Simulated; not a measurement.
Wannier-function calculation, with input and output: ZrSe$_{2}$ (part 1 of 2)

System: ZrSe$_{2}$ (slab, 3 atoms in the cell).
Method: maximally localised Wannier functions of PBE with spin-orbit coupling bands, plane waves, PAW.

The geometry comes from this level: r2SCAN. It belongs to a series of runs on one base structure; here: metal d and anion p. Figures and captions count atoms from 1; the log counts them from 0 in places.

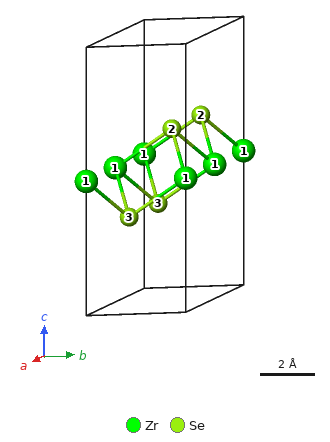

The structure (ball-and-stick view of the 2 × 1 repeat of the cell, with the vacuum cut short, seen slightly off an axis; atoms are numbered from 1 in the order of the input). Near neighbours in the crystal (not all of them lie inside the picture): Zr has 6 Se at 2.70 Å; Se has 3 Zr at 2.70 Å.

## Input
```yaml
crystal:
  lattice:
    - [3.8112988767, 0.0, 0.0]
    - [-1.9056494384, 3.3006816486, 0.0]
    - [0.0, 0.0, 30.8140443112]
  atoms:
    - { symbol: Zr, position: [0.0, 0.0, 0.2920746108] }
    - { symbol: Se, position: [0.3333333333, 0.6666666667, 0.3427022546] }
    - { symbol: Se, position: [0.6666666667, 0.3333333333, 0.241446967] }
  periodic: [true, true, false]
kpoints:
  mp_grid: { grid: [6, 6, 1] }
  band_path:
    path:
      - [0, 0, 0]
      - [0.5, 0, 0]
      - [0.3333333333333, 0.3333333333333, 0]
      - [0, 0, 0]
    npoints: 10
hamiltonian:
  xc: pbe
scf:
  occupations: { method: fixed }
  n_extra_bands: 6
magnetization:
  noncollinear: true
  spin_orbit: true
output:
  forces: false
  stress: false
  eigenvalues: true
  wannier:
    kmesh: [6, 6, 1]
    projections: [{ species: Zr, l: d, shell: 4 }, { species: Se, l: p, shell: 4 }]
    minimise: true
    write_hr: true
    conv_tol: 1.0e-08
    max_iter: 3000
  write_density: true
  write_potential: true
  elf: true
  volumetric_format: npy
```

## File wannier.win
```
! dft wannier90 interface
! projections by site (counted from 0) and shell: 0 4D, 1 4P, 2 4P
! states of the run's bands (counted from 1): 33-50, combinations of 51-56
! their least projectability: 0.4764
num_bands = 22
num_wann  = 22
num_iter  = 2000
conv_tol = 1e-8
conv_window = 5
guiding_centres = true
spinors = true
write_hr = true

begin unit_cell_cart
Ang
        3.811298876678468   2.8867506394364872e-11                      0.0
       -1.905649438364234       3.3006816486042134                      0.0
                      0.0                      0.0            30.8140443112
end unit_cell_cart

begin atoms_frac
Zr                       0.0                      0.0             0.2920746108
Se        0.3333333333333333       0.6666666666666666             0.3427022546
Se        0.6666666666666666       0.3333333333333333              0.241446967
end atoms_frac

mp_grid = 6 6 1
```

Hardware: 4 threads of Arm Neoverse V1, 24 GiB of memory available, shared host.

Launched with:
```bash
dft run input.yaml --threads 4 --pin off --max-ram 5529MiB --backend cpu --events-out ev --progress --plain --runs-dir out
```

## Output
```
scf.n_extra_bands = 6 over 44 filled bands (N_el = 44.0): the run solves 50 bands
Engine: dft, aarch64-unknown-linux-gnu
Pseudopotentials: kind: paw_fr
Pseudopotential: Zr, paw_fr, valence charge 12, recommended cutoff 420 eV (normal), Zr.paw#standard-fr
Pseudopotential: Se, paw_fr, valence charge 16, recommended cutoff 420 eV (normal), Se.paw#standard-fr
Functional definition: PBE
  parameter kappa = 0.804
  parameter beta = 0.06672455060314922
  exchange = pbe_x(kappa = kappa, mu = beta*pi^2/3)
  correlation = pbe_c(beta = beta)
non-collinear run that drives no moment, with spin-orbit: no starting moment large enough to seed its density (crystal.atoms[].spin), no starting occupations that ask for one, no magnetisation constraint and no magnetic field, so the semilocal B_xc is pinned to zero
Crystal: 3 atoms, lattice volume = 387.637 Å³
Basis set: ecut = 420 eV, 7567 PW (Γ)
Bands: 50, of which v1, the nominal top of the filled ones, is band 44 counted from 1 (43 counted from 0)
Symmetry: 12 space group operations + 12 with time reversal
Magnetic group: BNS 164.86 (UNI 1316), of the structure as read, at distance tolerance 7.3e-5 Å
k-points: 7 of 36
Projection manifold: j_resolved (fully-relativistic pseudo-atomic orbitals)
Non-local potential: Zr, projectors of the file, l = 0: 3, l = 1: 4, l = 2: 4, l = 3: 4
Non-local potential: Se, projectors of the file, l = 0: 2, l = 1: 4, l = 2: 6, l = 3: 2
PAW form: soft (Blöchl's): semilocal exchange-correlation on the pseudo side does not see the compensation charge
PAW one-centre angular grid: Zr, 590 points (default); XC on 64 Gauss nodes
PAW one-centre angular grid: Se, 590 points (default); XC on 96 Gauss nodes
Initial density: superposition of atomic densities (neutral atoms: chi_scale 0, normalization atom)
Initial wavefunctions: pseudopotential atomic-orbital guess
Functional: x = pbe(κ = 0.804, μ = 0.2195149727645171), c = pbe(β = 0.06672455060314922)
SCF iter   1: F=—  HF=-15127.750359 eV  |F-HF|=—  |Δ(HF+E_count)|=         —  Δρ=1.76e-2  dr2=1.89e0  dr2_m=0.00e0 (ungated)  ethr=3.10e-3  |M|=0.00e0 ∫|m|=0.00e0 μB  |m|>n=0.0e0 m-floor=0.0e0 τ_xc=0.0e0  β_m=0.30  ⟨swp⟩=6.3  Hψ=788  notcnv=0  defer=14
preconditioner: auto → Resta (q_TF=auto, 1.898 Å⁻¹)  ε∞=2.0  [insulator: Δε(μ)=1.072 eV  Ē_g=7.417 eV  n_scr=18 (ndim 8)  ℏωp=7.5 eV  f_vac=0.771  ε∞_Penn≈2.0  vacuum switching on, ρ_ref=4.0e-3 e/Å³]
spin=Noncollinear: Resta preconditioning applied to the charge; magnetization (m_x, m_y, m_z) channels mix plain (no charge-response kernel on spin).
SCF iter   2: F=—  HF=-15127.332271 eV  |F-HF|=—  |Δ(HF+E_count)|=   4.18e-1  Δρ=9.69e-3  dr2=4.89e-1  dr2_m=0.00e0 (ungated)  ethr=3.10e-3  |M|=0.00e0 ∫|m|=0.00e0 μB  |m|>n=0.0e0 m-floor=0.0e0 τ_xc=0.0e0  β_m=0.42  ⟨swp⟩=3.4  Hψ=316  notcnv=0  defer=14
SCF iter   3: F=—  HF=-15127.227020 eV  |F-HF|=—  |Δ(HF+E_count)|=   1.05e-1  Δρ=4.23e-3  dr2=5.85e-2  dr2_m=0.00e0 (ungated)  ethr=1.11e-3  |M|=0.00e0 ∫|m|=0.00e0 μB  |m|>n=0.0e0 m-floor=0.0e0 τ_xc=0.0e0  β_m=0.47  ⟨swp⟩=2.6  Hψ=265  notcnv=0  defer=14
SCF iter   4: F=—  HF=-15127.226002 eV  |F-HF|=—  |Δ(HF+E_count)|=   1.02e-3  Δρ=1.76e-3  dr2=8.32e-3  dr2_m=0.00e0 (ungated)  ethr=1.33e-4  |M|=0.00e0 ∫|m|=0.00e0 μB  |m|>n=0.0e0 m-floor=0.0e0 τ_xc=0.0e0  β_m=0.63  ⟨swp⟩=3.0  Hψ=330  notcnv=0  defer=14
SCF iter   5: F=—  HF=-15127.227218 eV  |F-HF|=—  |Δ(HF+E_count)|=   1.22e-3  Δρ=3.20e-4  dr2=8.95e-4  dr2_m=0.00e0 (ungated)  ethr=1.89e-5  |M|=0.00e0 ∫|m|=0.00e0 μB  |m|>n=0.0e0 m-floor=0.0e0 τ_xc=0.0e0  β_m=0.61  ⟨swp⟩=3.4  Hψ=339  notcnv=0  defer=14
SCF iter   6: F=—  HF=-15127.227102 eV  |F-HF|=—  |Δ(HF+E_count)|=   1.16e-4  Δρ=1.02e-4  dr2=2.48e-5  dr2_m=0.00e0 (ungated)  ethr=2.03e-6  |M|=0.00e0 ∫|m|=0.00e0 μB  |m|>n=0.0e0 m-floor=0.0e0 τ_xc=0.0e0  β_m=0.80  ⟨swp⟩=3.1  Hψ=300  notcnv=0  defer=14
SCF iter   7: F=—  HF=-15127.227193 eV  |F-HF|=—  |Δ(HF+E_count)|=   9.06e-5  Δρ=1.92e-5  dr2=2.83e-6  dr2_m=0.00e0 (ungated)  ethr=5.63e-8  |M|=0.00e0 ∫|m|=0.00e0 μB  |m|>n=0.0e0 m-floor=0.0e0 τ_xc=0.0e0  β_m=0.74  ⟨swp⟩=3.3  Hψ=355  notcnv=0  defer=14
SCF iter   8: F=—  HF=-15127.227193 eV  |F-HF|=—  |Δ(HF+E_count)|=   1.54e-7  Δρ=6.23e-6  dr2=1.40e-7  dr2_m=0.00e0 (ungated)  ethr=6.44e-9  |M|=0.00e0 ∫|m|=0.00e0 μB  |m|>n=0.0e0 m-floor=0.0e0 τ_xc=0.0e0  β_m=0.87  ⟨swp⟩=3.3  Hψ=282  notcnv=0  defer=14
SCF iter   9: F=-15127.227193 eV  HF=-15127.227193 eV  |F-HF|=1.12e-9  |Δ(HF+E_count)|=   4.08e-8  Δρ=7.64e-7  dr2=2.51e-9  dr2_m=0.00e0 (ungated)  ethr=2.27e-10  |M|=0.00e0 ∫|m|=0.00e0 μB  |m|>n=0.0e0 m-floor=0.0e0 τ_xc=0.0e0  ⟨swp⟩=15.7  Hψ=896  notcnv=0
SCF 1 converged in 9 iterations: F = -15127.227193 eV  dr2 = 2.51e-9
  greatest PAW one-centre occupation: 0.999 electrons in one spin orbital (limit 2), on the Se atom at site 1 (counted from 0), in its partial waves of l = 2
```

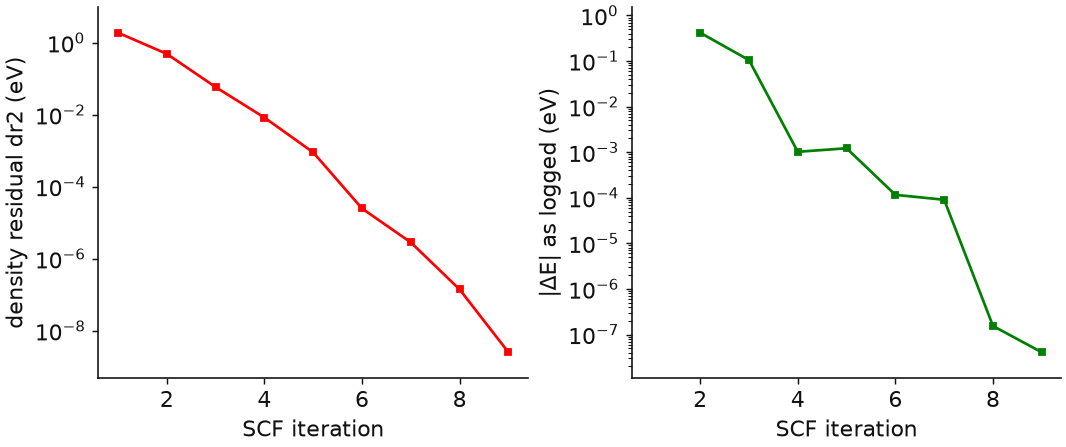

Convergence of the self-consistent field: density residual dr2 and size of the energy change against the SCF iteration. The residual falls at every step.

```
NSCF: frozen V_eff on 31 k-points
NSCF: frozen V_eff on 9 k-points
the Wannier pass solved 9 of the 36 points of its mesh, and has the states at the others by symmetry: states obtained by the crystal's operations at points that were solved too leave a residual of 3.53e-13 eV (read by the count's bands and the next), within 8.33e-6 eV
NSCF: frozen V_eff on 9 k-points
the Wannier pass solved 9 of the 36 points of its mesh, and has the states at the others by symmetry: states obtained by the crystal's operations at points that were solved too leave a residual of 5.55e-13 eV (read by the count's bands and the next), within 8.33e-6 eV
WARN: The output density's exchange-correlation potential varies sharply where the density is thin. Do not read a vacuum level from v_tot or v_xc, or from such a field of the output density. On a cell that repeats whose density bears no net charge and no dipole along the vacuum's axis use v_es (v_loc + v_h of the components); under efield.dipole_correction with no amplitude use v_es + v_field, which holds any external_charges[].barrier, or the levels of the report's work_function block, which leave it out; under a non-zero efield.amplitude the vacuum is tilted and has no level; on a cell that repeats and bears such a dipole with no correction it is tilted too, and efield.dipole_correction with no amplitude gives each side of its ramp a level where efield: is served; in a cell that repeats whose density bears a net charge (total_charge, or a fill off its count) it is curved and has none; of a slab under crystal.periodic whose density bears no net charge use v_es, which has a level on each side, short of where the two are joined; of another it falls or rises all the way out and has none; of a slab beside external_charges read slab_vacuum_level instead, which it has where they leave it neutral. The grid or the basis barely resolves most such structure, and the values can differ between equally converged runs; as a rule a tighter scf.convergence.dr2_threshold does not remove it. Where the density itself ripples (under the LDA too) a higher basis.ecutwfc lessens it. The files hold the spikes' plane waves up to the density's cutoff. Files: v_tot_of_output_density and the like, and their columns of v_z.tsv (output.write_potential); v_xc_of_output_density and the like, and their columns of v_comp_z.tsv (output.write_potential_components). Measured: with its Gaussian average of σ = 0.25 Å subtracted twice, the exchange-correlation potential is over 0.1 eV at 1564 of the grid points where the equally averaged density (valence and model cores) is under 1e-3 e/Å³, and 1.18 eV at the most among them, at an averaged density of 1.7e-4 e/Å³. The input density's (outcome.potential() and, of a run that writes arrays, v_tot and v_xc) is over 0.1 eV, so measured, at 1564 points of its own thin density, 1.18 eV at the most. See output.write_potential in the manual, Limitations
SCF converged after 9 iterations
Magnetization: |M| = 0.0000 μB,  M = (+0.0000, +0.0000, +0.0000) μB
Absolute magnetization: 0.0000 μB (∫|m|)
  site 0: m = (+0.0000, +0.0000, +0.0000) μB, |m| = 0.0000 μB  (R = 1.11 Å)
  site 1: m = (+0.0000, +0.0000, +0.0000) μB, |m| = 0.0000 μB  (R = 1.11 Å)
  site 2: m = (+0.0000, +0.0000, +0.0000) μB, |m| = 0.0000 μB  (R = 1.11 Å)
Free energy (F): -15127.227193 eV
Harris-Foulkes:  -15127.227193 eV  (|F-HF|=1.12e-9)
Internal energy: -15127.227193 eV  (E = F + TS)
E sigma→0 (E₀):  -15127.227193 eV
Fermi energy:    -5.503140 eV
--- Per-component energies (eV) ---
  E_band       = -1523.686122
  E_kinetic    = 569.584843
  E_local      = -90217.635398  (includes V_loc(G=0)·N_el)
  E_nonlocal   = -1113.708766
  E_hartree    = 44633.452860
  E_xc         = -370.798251
  E_vxc        = -388.088846  (∫ρ·V_xc dr)
  E_paw        = -6776.864402  (= ΣΔE_a)
  E_vpaw       = 359.262570  (= ΣTr[D̂ρ^β])
  E_aug_tail   = -0.001172  (compensation charges beyond the density's cutoff)
  E_ewald      = 38148.743092
  E_smearing   = -0.000000  (= −TS)
  E_closure    = 0.000000  (closes the sum)
  Σ components = -15127.227193   (vs F -15127.227193, Δ=0.00e0)
--- Band table (eV; the first three rows and the last of 7) ---
  k-point 0: bands = ["-55.0863", "-55.0863", "-52.9139", "-52.9139", "-52.9139", "-52.9139", "-52.9128", "-52.9128", "-52.9126", "-52.9126", "-52.0219", "-52.0219", "-52.0217", "-52.0217", "-52.0211", "-52.0211", "-52.0210", "-52.0210", "-52.0173", "-52.0173", "-52.0171", "-52.0171", "-34.2698", "-34.2698", "-32.5404", "-32.5404", "-32.4620", "-32.4620", "-18.5399", "-18.5399", "-17.6324", "-17.6324", "-9.6278", "-9.6278", "-8.2596", "-8.2596", "-8.1311", "-8.1311", "-6.7436", "-6.7436", "-5.7817", "-5.7817", "-5.5031", "-5.5031", "-4.5339", "-4.5339", "-4.5262", "-4.5262", "-3.8584", "-3.8584"]
```

The run behind this (3 atoms in its input) took 88 s on 4 threads of Arm Neoverse V1. The machine was shared, so the time is rough. The program was a development build.
